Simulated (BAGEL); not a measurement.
**GeSiNH6 (SMILES [SiH3][N][GeH3]): UHF/STO-3G (density fitting with qzvpp-jkfit)**

What is the vertical doublet–quartet gap of GeSiNH6 at UHF/STO-3G (density fitting with qzvpp-jkfit)? 

The results are computed with BAGEL 1.2.2.

3 further runs of the same task are left out: 1 that didn't finish, 2 set aside as unsound or not needed.

### 1 Starting point

The species is GeSiNH6 (9 atoms), meant as a doublet with charge 0. As SMILES, `[SiH3][N][GeH3]`. The coordinates come from a PBE0-D4/def2-TZVP relaxation.

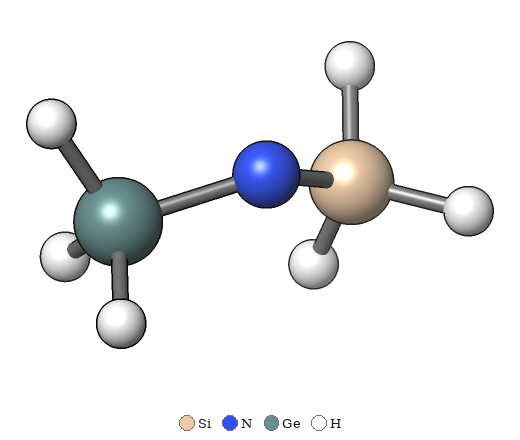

Viewed from a chosen angle; silicon light orange, nitrogen blue, germanium teal, hydrogen white.

### 2 The energy at UHF/STO-3G (density fitting with qzvpp-jkfit)

input.json

```json
{ "bagel": [

{
  "title": "molecule",
  "basis": "sto-3g",
  "df_basis": "qzvpp-jkfit",
  "angstrom": "true",
  "geometry": [
    { "atom": "Si", "xyz": [   -0.680200,    1.066900,   -0.955300 ] },
    { "atom": "N", "xyz": [    0.530300,    0.621500,    0.199500 ] },
    { "atom": "Ge", "xyz": [    0.768300,   -1.036400,    0.976200 ] },
    { "atom": "H", "xyz": [   -1.318300,   -0.070400,   -1.681000 ] },
    { "atom": "H", "xyz": [   -0.086900,    1.998400,   -1.949400 ] },
    { "atom": "H", "xyz": [   -1.731200,    1.778800,   -0.172400 ] },
    { "atom": "H", "xyz": [    2.099800,   -1.563400,    0.416100 ] },
    { "atom": "H", "xyz": [   -0.368300,   -2.029700,    0.657900 ] },
    { "atom": "H", "xyz": [    0.875000,   -0.811900,    2.491400 ] }
  ]
},
{ "title": "uhf", "nopen": 1 },
{ "title": "print", "file": "orbitals.molden", "orbitals": "true" }

]}
```

Run with:

```
BAGEL_NUM_THREADS=1 BAGEL input.json > input.out
```

Output:

```text
* using 1 threads per process

  ===============================================================
  ===============================================================

  *** Geometry ***

  { "atom" : "Si", "xyz" : [     -1.285392,      2.016149,     -1.805255 ] },
  { "atom" : "N", "xyz" : [      1.002122,      1.174465,      0.377000 ] },
  { "atom" : "Ge", "xyz" : [      1.451877,     -1.958512,      1.844751 ] },
  { "atom" : "H", "xyz" : [     -2.491226,     -0.133037,     -3.176630 ] },
  { "atom" : "H", "xyz" : [     -0.164217,      3.776429,     -3.683832 ] },
  { "atom" : "H", "xyz" : [     -3.271494,      3.361445,     -0.325789 ] },
  { "atom" : "H", "xyz" : [      3.968047,     -2.954398,      0.786315 ] },
  { "atom" : "H", "xyz" : [     -0.695986,     -3.835577,      1.243251 ] },
  { "atom" : "H", "xyz" : [      1.653510,     -1.534269,      4.708064 ] },

  Number of auxiliary basis functions:      579

  Since a DF basis is specified, we compute 2- and 3-index integrals:
    o Being stored without compression. Storage requirement is 0.007 GB

  Number of basis functions:       38
  Number of electrons      :       59

    * METHOD: MOLECULE                             0.28

  *** Open-shell HF ***

  === Nuclear Repulsion ===
   245.4827599771

      * DIIS with orbital gradients will be used.

  === UHF iteration (sto-3g) ===
      0      -2394.50619309          0.01979896           0.09
      1      -2394.56733270          0.00636610           0.09
      2      -2394.57556674          0.00209137           0.08
      3      -2394.57646687          0.00057111           0.08
      4      -2394.57670574          0.00005976           0.08
      5      -2394.57674880          0.00001925           0.09
      6      -2394.57676161          0.00000842           0.08
      7      -2394.57676530          0.00000394           0.08
      8      -2394.57676595          0.00000127           0.08
      9      -2394.57676598          0.00000085           0.08
     10      -2394.57676598          0.00000073           0.08
     11      -2394.57676598          0.00000055           0.09
     12      -2394.57676598          0.00000038           0.08
     13      -2394.57676598          0.00000021           0.08
     14      -2394.57676598          0.00000009           0.08
     15      -2394.57676598          0.00000005           0.08
     16      -2394.57676598          0.00000002           0.08
     17      -2394.57676598          0.00000001           0.08
    * SCF iteration converged.

    * S^2 (UHF) is 0.7619

    * Permanent dipole moment:
           (    0.242615,     0.422575,     0.086390) a.u.

    * METHOD: UHF                                  1.65

    * METHOD: PRINT                                0.00

  ===============================================================
```

Run time: 2.1 s. Hardware: 1 thread of Arm Neoverse V1, shared host.

### 3 The quartet at the same level

hf.json

```json
{ "bagel": [

{
  "title": "molecule",
  "basis": "sto-3g",
  "df_basis": "qzvpp-jkfit",
  "angstrom": true,
  "geometry": [
    { "atom": "Si", "xyz": [   -0.680200,    1.066900,   -0.955300 ] },
    { "atom": "N", "xyz": [    0.530300,    0.621500,    0.199500 ] },
    { "atom": "Ge", "xyz": [    0.768300,   -1.036400,    0.976200 ] },
    { "atom": "H", "xyz": [   -1.318300,   -0.070400,   -1.681000 ] },
    { "atom": "H", "xyz": [   -0.086900,    1.998400,   -1.949400 ] },
    { "atom": "H", "xyz": [   -1.731200,    1.778800,   -0.172400 ] },
    { "atom": "H", "xyz": [    2.099800,   -1.563400,    0.416100 ] },
    { "atom": "H", "xyz": [   -0.368300,   -2.029700,    0.657900 ] },
    { "atom": "H", "xyz": [    0.875000,   -0.811900,    2.491400 ] }
  ]
},
{ "title": "uhf", "nopen": 3 },
{ "title": "print", "file": "orbitals.molden", "orbitals": true }

]}
```

Run with:

```
BAGEL_NUM_THREADS=1 BAGEL hf.json > hf.out
```

Output:

```text
* using 1 threads per process

  ===============================================================
  ===============================================================

  *** Geometry ***

  { "atom" : "Si", "xyz" : [     -1.285392,      2.016149,     -1.805255 ] },
  { "atom" : "N", "xyz" : [      1.002122,      1.174465,      0.377000 ] },
  { "atom" : "Ge", "xyz" : [      1.451877,     -1.958512,      1.844751 ] },
  { "atom" : "H", "xyz" : [     -2.491226,     -0.133037,     -3.176630 ] },
  { "atom" : "H", "xyz" : [     -0.164217,      3.776429,     -3.683832 ] },
  { "atom" : "H", "xyz" : [     -3.271494,      3.361445,     -0.325789 ] },
  { "atom" : "H", "xyz" : [      3.968047,     -2.954398,      0.786315 ] },
  { "atom" : "H", "xyz" : [     -0.695986,     -3.835577,      1.243251 ] },
  { "atom" : "H", "xyz" : [      1.653510,     -1.534269,      4.708064 ] },

  Number of auxiliary basis functions:      579

  Since a DF basis is specified, we compute 2- and 3-index integrals:
    o Being stored without compression. Storage requirement is 0.007 GB

  Number of basis functions:       38
  Number of electrons      :       59

    * METHOD: MOLECULE                             0.28

  *** Open-shell HF ***

  === Nuclear Repulsion ===
   245.4827599771

      * DIIS with orbital gradients will be used.

  === UHF iteration (sto-3g) ===
      0      -2394.21895496          0.01659722           0.09
      1      -2394.30052036          0.00571430           0.08
      2      -2394.31382601          0.00229498           0.08
      3      -2394.31673073          0.00058551           0.08
      4      -2394.31723848          0.00020893           0.09
      5      -2394.31745118          0.00012268           0.09
      6      -2394.31752867          0.00006849           0.09
      7      -2394.31753485          0.00003302           0.08
      8      -2394.31753709          0.00001466           0.09
      9      -2394.31753952          0.00000674           0.09
     10      -2394.31754000          0.00000133           0.09
     11      -2394.31754000          0.00000061           0.09
     12      -2394.31754000          0.00000012           0.09
     13      -2394.31754000          0.00000006           0.09
     14      -2394.31754000          0.00000003           0.09
     15      -2394.31754000          0.00000001           0.09
     16      -2394.31754000          0.00000000           0.09
    * SCF iteration converged.

    * S^2 (UHF) is 3.7540

    * Permanent dipole moment:
           (    0.177603,    -0.611780,     0.425793) a.u.

    * METHOD: UHF                                  1.62

    * METHOD: PRINT                                0.00

  ===============================================================
```

Wall time 2 s (1 thread of Arm Neoverse V1, shared host).

### 4 What came out

At UHF/STO-3G (density fitting with qzvpp-jkfit):

```
                                        quantity           value
                           doublet: total energy  -2394.57677 Eh
                          doublet: dipole moment          1.26 D
                                   doublet: ⟨S²⟩           0.762
                           quartet: total energy  -2394.31754 Eh
                          quartet: dipole moment          1.95 D
                                   quartet: ⟨S²⟩           3.754
vertical energy of the quartet above the doublet        7.054 eV
```

**Reading.** At this shape the quartet lies 7.05 eV (681 kJ/mol) above the doublet. In a minimal basis such a difference can be off by several eV, whatever the method.
